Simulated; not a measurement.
# InNi3P, from a guessed structure to a relaxed one, part 2 of 2

Starting from a made-up structure for InNi3P, the aim is the relaxed cell, its shortest contacts and, where a second run follows, its electronic structure.

DFT, PBE, plane-wave PAW, files of the set soft_1, scalar-relativistic, ferromagnetic start, cell and ions relaxed at zero pressure; PAW set soft_1 (the session's first sound run).

So far: Starting point; Relaxation of the guess. The relaxed cell has a = 4.209 Å (conventional setting).

## (3) Bands of the relaxed cell

With the geometry fixed, one more self-consistent run, with a narrower smearing and the mesh shown in its input, gives the bands, and its pressure, and its forces where symmetry allows any, show how far the geometry depends on these settings.

This step: DFT, PBE, plane-wave PAW, files of the set soft_1, scalar-relativistic, no spin, bands and density of states at the relaxed cell; PAW set soft_1.

input.yaml reads:

```yaml
crystal:
  lattice:
    - [4.2092008827, 0.0, 0.0]
    - [0.0, 4.2092008827, 0.0]
    - [0.0, 0.0, 4.2092008827]
  atoms:
    - { symbol: In, position: [0.0, 0.0, 0.0] }
    - { symbol: Ni, position: [0.0, 0.5, 0.5] }
    - { symbol: Ni, position: [0.5, 0.0, 0.5] }
    - { symbol: Ni, position: [0.5, 0.5, 0.0] }
    - { symbol: P, position: [0.5, 0.5, 0.5] }
kpoints:
  mp_grid: { grid: [8, 8, 8] }
  band_path:
    path:
      - [[0.0, 0.0, 0.0], [0.0, 0.5, 0.0], [0.5, 0.5, 0.0], [0.0, 0.0, 0.0], [0.5, 0.5, 0.5], [0.0, 0.5, 0.0]]
      - [[0.5, 0.5, 0.0], [0.5, 0.5, 0.5]]
    npoints: 13
scf:
  occupations: { method: fermi_dirac, width: 0.03 }
  n_extra_bands: 9
hamiltonian:
  xc: pbe
  pseudopotentials: { kind: paw, paw: { folder: soft_1 } }
output:
  forces: true
  stress: true
  write_bands: true
  dos: { projected: true }
  write_density: true
  write_potential: true
  elf: true
  volumetric_format: npy
```

Run with:

```sh
$ dft run input.yaml --threads 4 --pin off --max-ram 8192MiB --backend cpu --events-out ev --progress --plain --runs-dir out
```

Numbers of over 12 decimals in the logs are rounded to 6 here.

What it wrote:

```text
[...]
Crystal: 5 atoms, lattice volume = 74.576 Å³
Basis set: ecut = 420 eV, 1419 PW (Γ), exchange–correlation on 60×60×60 points (8 copies of the dense FFT grid, shifted against one another)
Bands: 45, of which v1, the nominal top of the filled ones, is band 36 counted from 1 (35 counted from 0)
Symmetry: 48 space group operations
[...]
k-points: 35 of 512
[...]
SCF iter   1: F=—  HF=-23875.858853 eV  |F-HF|=—  |Δ(HF+E_count)|=         —  Δρ=1.45e-1  dr2=1.40e1  ethr=3.10e-3  ⟨swp⟩=7.1  Hψ=6623  notcnv=0
[...]
SCF iter   9: F=-23873.317508 eV  HF=-23873.317508 eV  |F-HF|=6.39e-9  |Δ(HF+E_count)|=   1.19e-7  Δρ=5.31e-6  dr2=1.37e-8  ethr=1.39e-10  ⟨swp⟩=16.6  Hψ=13204  notcnv=0
SCF 1 converged in 9 iterations: F = -23873.317508 eV  dr2 = 1.37e-8
[...]
NSCF: frozen V_eff on 80 k-points
SCF converged after 9 iterations
Free energy (F): -23873.317508 eV
[...]
Internal energy: -23873.308765 eV  (E = F + TS)
E sigma→0 (E₀):  -23873.313137 eV
Entropy (-TS):   -0.008743 eV (-1.749 meV/atom)
Fermi energy:    13.630129 eV
[...]
--- Stress (GPa, compression-positive) ---
        0.051280       0.000000       0.000000
        0.000000       0.051280       0.000000
        0.000000       0.000000       0.051280
  P = ⅓ Tr σ = 0.0513 GPa (0.513 kbar)
--- Band table (eV; the first three rows and the last of 35) ---
  k-point 0: bands = [... 32 lower, 12.4281, 12.4281, 12.4281, 12.8214, 14.3798, 16.2312, 16.2312, 16.6911, ... 5 higher]
  k-point 1: bands = [... 32 lower, 12.4281, 12.4984, 12.4984, 12.7855, 14.4348, 15.8522, 16.2668, 16.7185, ... 5 higher]
  k-point 2: bands = [... 32 lower, 12.4283, 12.6784, 12.7198, 12.7198, 14.5141, 15.3832, 16.3754, 16.6817, ... 5 higher]
  k-point 34: bands = [... 32 lower, 12.4216, 12.5999, 12.5999, 12.5999, 13.7753, 13.7753, 13.7753, 13.8710, ... 5 higher]
```

Wall time 3.9 s (4 threads of Arm Neoverse V2, shared host); peak memory 0.47 GiB; 15 s of CPU time.

In the SCF lines HF is the Harris–Foulkes energy and dr2 the Hartree energy of the density residual, in eV; the loop may stop once dr2 is under the threshold and the program's other checks hold. Hψ counts applications of the Hamiltonian.

Numbers from this step:

```yaml
free_energy: -23873.3175 eV
energy_at_zero_smearing: -23873.3131 eV
smearing_term_ts: 0.008743 eV
fermi_energy: 13.63 eV
pressure: 0.05128 GPa
```

bands.tsv at the labelled points (eV, zero at the Fermi level; the bands that come nearest the Fermi level along the path):

```
point  band 33  band 34  band 35  band 36  band 37  band 38  band 39  band 40
    Γ    -1.20    -1.20    -1.20    -0.81     0.75     2.60     2.60     3.06
    X    -1.22    -1.20    -0.48    -0.48     0.91     1.42     2.70     2.70
    M    -1.22    -0.99    -0.79    -0.79     0.55     2.49     3.84     3.84
    Γ    -1.20    -1.20    -1.20    -0.81     0.75     2.60     2.60     3.06
    R    -1.21    -1.03    -1.03    -1.03     0.15     0.15     0.15     0.24
    X    -1.22    -1.20    -0.48    -0.48     0.91     1.42     2.70     2.70
    M    -1.22    -0.99    -0.79    -0.79     0.55     2.49     3.84     3.84
    R    -1.21    -1.03    -1.03    -1.03     0.15     0.15     0.15     0.24
```

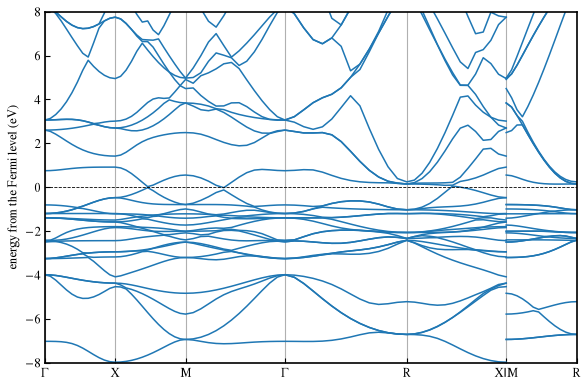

Bands along the path. 18 bands lie wholly below the window drawn.

States per cell as run, both spins, in windows of 1 eV, from dos.tsv (zero at the Fermi level):

| from | to | total |
| --- | --- | --- |
| -8 | -7 | 1.66 |
| -7 | -6 | 1.41 |
| -6 | -5 | 2.62 |
| -5 | -4 | 2.31 |
| -4 | -3 | 3.17 |
| -3 | -2 | 9.07 |
| -2 | -1 | 11.73 |
| -1 | 0 | 4.03 |
| 0 | 1 | 2.41 |
| 1 | 2 | 1.49 |
| 2 | 3 | 2.31 |
| 3 | 4 | 2.71 |
| 4 | 5 | 1.15 |
| 5 | 6 | 2.16 |

A further 36.0 states lie below the table's range.

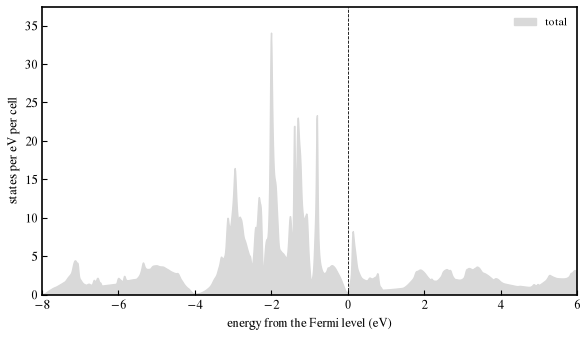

Total density of states, smoothed over about 0.04 eV.

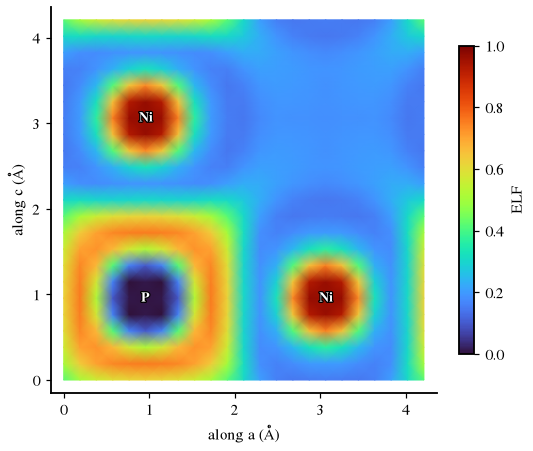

ELF in the ac plane at fractional y = 0.500, with atoms of Ni and P within 0.2 Å of it. It is the smooth field of the valence electrons, not physical close to the nuclei. The map starts off the cell's origin, so that atoms lie inside it.

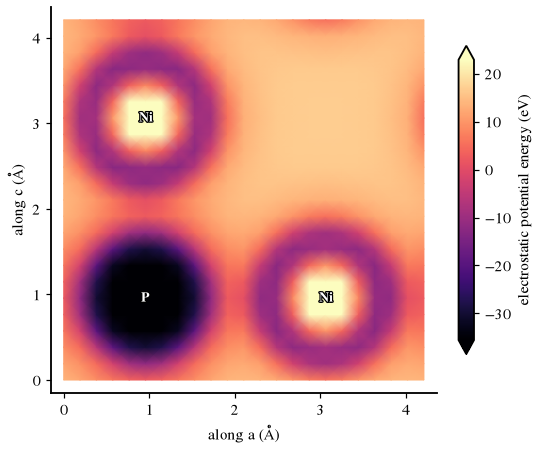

Electrostatic potential energy in the ac plane at fractional y = 0.500, with atoms of Ni and P within 0.2 Å of it. With pseudopotentials it is smooth inside the atoms' cores, unlike the true potential. The map starts off the cell's origin, so that atoms lie inside it.

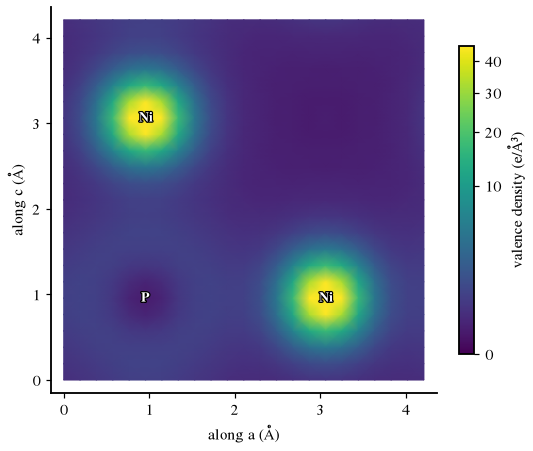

Valence density in the ac plane at fractional y = 0.500, with atoms of Ni and P within 0.2 Å of it. It is the smooth field of the valence electrons, not physical close to the nuclei. The map starts off the cell's origin, so that atoms lie inside it. The colour scale is stretched toward low values.

## (4) Outcome

| Property | Result |
| --- | --- |
| space group, relaxed | Pm-3m |
| conventional cell | a = 4.209, b = 4.209, c = 4.209 Å; α = 90.0°, β = 90.0°, γ = 90.0° |
| volume per atom | 14.92 Å³ (guess 13.22) |
| total moment | 0.00 μB in the cell of 5 atoms |

In words: InNi3P relaxes to Pm-3m with a = 4.209, b = 4.209 and c = 4.209 Å. The guessed volume was 11 % too small. The space group Pm-3m was held in the relaxation, so the end point is a stationary structure within it and may be a saddle against distortions or other arrangements. The moments died out from this one start and weren't seeded again at the relaxed cell. Bands cross the Fermi level, so it is a metal or semimetal at this level. Semilocal functionals can close a small real gap, so this isn't settled for compounds with anions. On the 8×8×8 mesh with the narrower smearing (relaxed on 7×7×7) the forces vanish, as symmetry may demand, and the largest stress component is 0.051 GPa, against the relaxation's thresholds of 0.015 eV/Å and 0.05 GPa. The cutoff wasn't tested. No dispersion term is used, so weakly bound directions may come out too long. Nothing here tests whether the compound is stable against decomposition.

[Logs are printed without paths, hosts, clocks, repeated set-up lines and the standing remarks that a program may print on its own settings, such as how far it seeks lower states.]

[Hosts, paths, dates, database ids (printed as entryN), source tags and the programs' standing remarks are cut or masked in the printed files.]
